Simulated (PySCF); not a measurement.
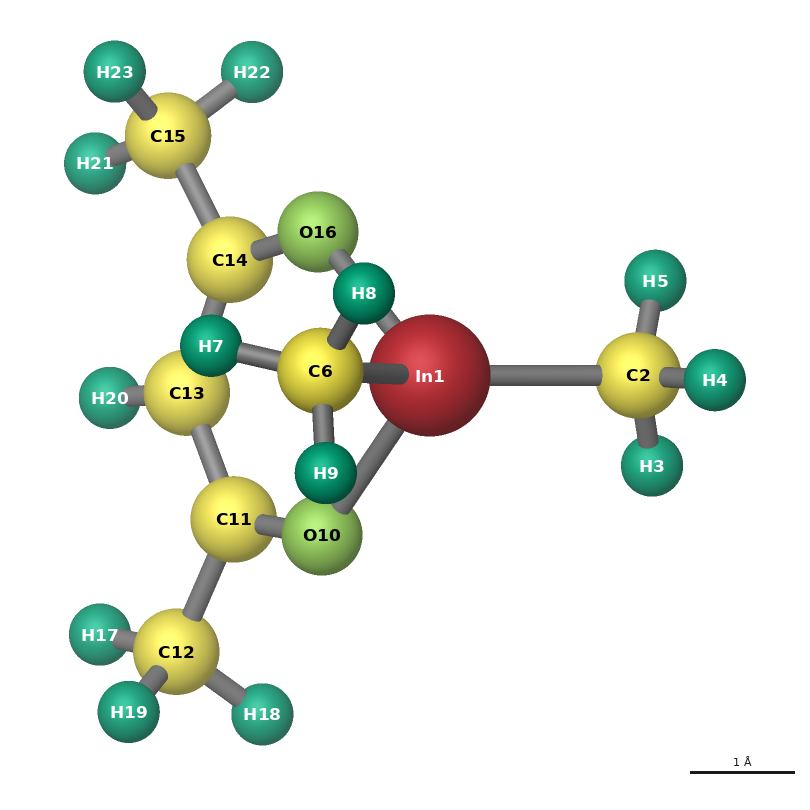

Atoms carry their numbers in the input. Computed geometry: PBE0-D3(BJ)/def2-SVP optimisation. No frequency run is at hand to confirm it as a minimum.

Which atoms are bonded, and how long are the bonds? Leave out bonds to hydrogen.

```
   bond  length (Å)
 In1–C2       2.148
 In1–C6       2.148
In1–O10       2.186
In1–O16       2.186
O10–C11       1.267
C11–C12       1.504
C11–C13       1.407
C13–C14       1.407
C14–C15       1.504
C14–O16       1.267
```

Run time: the PBE0-D3(BJ)/def2-SVP geometry optimisation behind this needed 20 min of wall time on one thread of Arm Neoverse V1. Shared host.
